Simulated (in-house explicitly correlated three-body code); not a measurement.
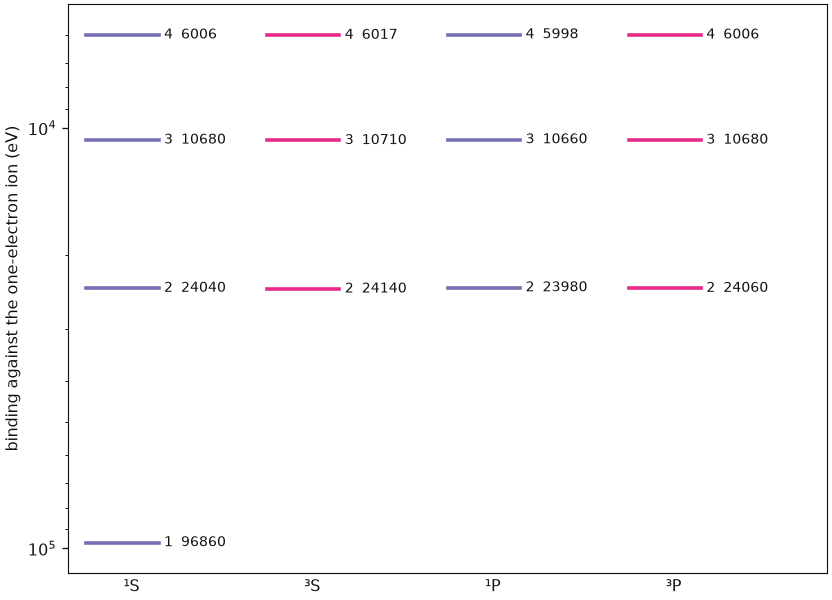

Two electrons around a point charge of unknown size. Computed variationally in 260 exponentially correlated functions with an in-house code, non-relativistic, converged to about 10⁻⁸ of the energy. The plot shows the bound S and P states that converged, by term and principal number n, on a logarithmic scale of binding.

Q: What is the nuclear charge?

A: Z = 85 (astatine). The outer electron of the excited states sees a charge of Z − 1, so they are bound by about 13.6 (Z − 1)²/n² eV. The ground state is bound by 96.86 keV. The n = 2 states drawn run, from the deepest, 2 ³S (24.14 keV), 2 ³P (24.06 keV), 2 ¹S (24.04 keV), 2 ¹P (23.98 keV). Exchange puts 2 ³S below 2 ¹S by 99.7 eV and 2 ³P below 2 ¹P by 76.7 eV. Quantum defects n − (Z − 1)/√(2 E(binding)): 2 ³S 0.006, 2 ³P 0.002, 2 ¹S 0.002, 2 ¹P −0.001.

Run time: the run behind this took 33 s of wall time on one thread of Arm Neoverse V2. The host was shared with other jobs, which can slow a run.
